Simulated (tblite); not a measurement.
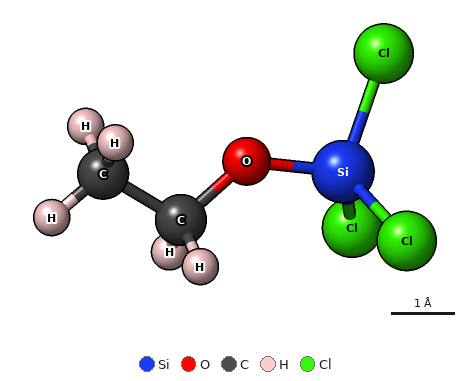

**Figure 1.** The input geometry (ball-and-stick view, seen at a tilt).

# Dissociation calculation of C₂H₅Cl₃OSi

C₂H₅Cl₃OSi (Si(OEt)Cl3), SMILES CCO[Si](Cl)(Cl)Cl, computed with IPEA1-xTB, R-SCC (tblite 0.8.0).

The geometry comes from this level: GFN2-xTB.

**Input file (script.py)**
```python
import json
import numpy as np
from tblite.interface import Calculator
from tblite.interface import symbols_to_numbers

symbols = list(map(str, np.loadtxt("molecule.xyz", skiprows=2, usecols=0, dtype=str, ndmin=1)))
numbers = np.array(symbols_to_numbers(symbols))
positions = np.loadtxt("molecule.xyz", skiprows=2, usecols=(1, 2, 3), ndmin=2) / 0.529177210903

def run(atoms, charge, uhf):
    calculator = Calculator("IPEA1-xTB", numbers[atoms], positions[atoms], charge=charge, uhf=uhf)
    calculator.set("verbosity", 0)
    return calculator.singlepoint()

sp = run(list(range(len(numbers))), 0, 0)
a, b = [0, 1, 2, 4, 5, 9, 10, 11], [3, 6, 7, 8]  # atoms on either side of the bond
channels = [[0, 1, 0, 1], [1, 0, -1, 0], [-1, 0, 1, 0]]  # charge and unpaired electrons of a, then of b
print(f"whole molecule: E = {sp.get('energy'):.8f} Eh")
print("fragment a:", " ".join(symbols[i] for i in a), "  fragment b:", " ".join(symbols[i] for i in b))
de = []
for qa, na, qb, nb in channels:
    ea, eb = run(a, qa, na).get("energy"), run(b, qb, nb).get("energy")
    de.append(float(ea + eb - sp.get("energy")))
    print(f"a({qa:+d}, {na}) + b({qb:+d}, {nb}): E(a) = {ea:.6f}, E(b) = {eb:.6f} Eh, snapping energy {de[-1] * 627.5095:.3f} kcal/mol")
out = {k: np.asarray(sp.get(k)).tolist() for k in ("energy", "gradient", "charges", "dipole", "orbital-energies", "orbital-occupations")}
out.update(symbols=symbols, positions=(positions * 0.529177210903).tolist(), snap=de)
json.dump(out, open("results.json", "w"))
```

**File molecule.xyz**
```
12
Si(OEt)Cl3
Si     0.772490    -0.074160    -1.896650
O      0.521970    -0.021760    -0.310060
C     -0.659440     0.060220     0.470050
C     -0.278860     0.036170     1.938900
H     -1.182490     0.988390     0.217630
H     -1.308340    -0.785930     0.221750
H     -1.171930     0.121090     2.551030
H      0.230350    -0.893640     2.177270
H      0.388250     0.864080     2.162420
Cl     2.762780    -0.104780    -2.026010
Cl    -0.023630     1.542650    -2.806230
Cl    -0.051160    -1.732330    -2.700090
```

Run on 1 thread of Intel Xeon @ 2.50GHz (Skylake/Cascade Lake), 189 GiB of memory available, shared host.

Command:
```bash
python script.py
```

**What the program printed**
```
whole molecule: E = -27.75276769 Eh
fragment a: Si O C H H Cl Cl Cl   fragment b: C H H H
a(+0, 1) + b(+0, 1): E(a) = -23.502209, E(b) = -3.957414 Eh, snapping energy 183.951 kcal/mol
a(+1, 0) + b(-1, 0): E(a) = -23.013746, E(b) = -4.152338 Eh, snapping energy 368.150 kcal/mol
a(-1, 0) + b(+1, 0): E(a) = -23.744771, E(b) = -3.414708 Eh, snapping energy 372.294 kcal/mol
```

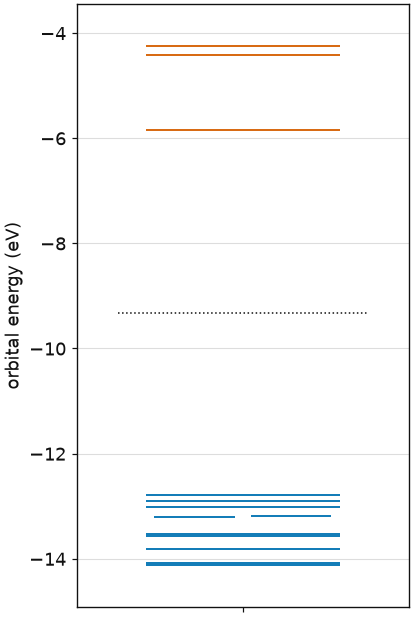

**Figure 2.** Orbital energies near the frontier; the dotted line parts filled from empty levels, and levels within 0.02 eV of each other stand side by side. Highest filled −12.79 eV, lowest empty −5.84 eV, 6.95 eV apart.

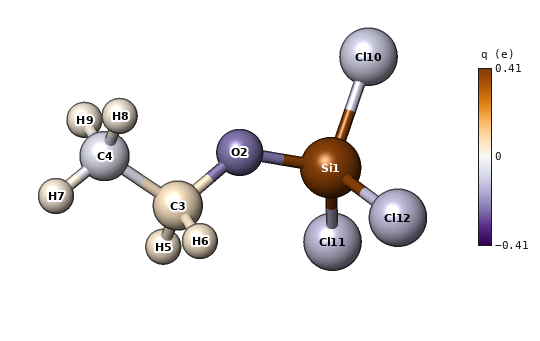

**Figure 3.** Mulliken charges, as the colour of each atom (ball-and-stick view, seen at a tilt; atoms are numbered from 1 in the order of the input). By element: Si +0.39, O −0.24, C −0.06 to +0.06, H +0.03 to +0.05 and Cl −0.13 to −0.10 e.

**Summary**

| quantity | value |
| --- | --- |
| outcome | converged |
| total energy | −27.752768 hartree |
| basis functions | 61 |
| largest force | 1.089 eV/Å |
| HOMO | −12.79 eV |
| LUMO | −5.84 eV |
| dipole moment | 3.16 D |
| wall time | 0.69 s |
| peak memory | 0.069 GiB |
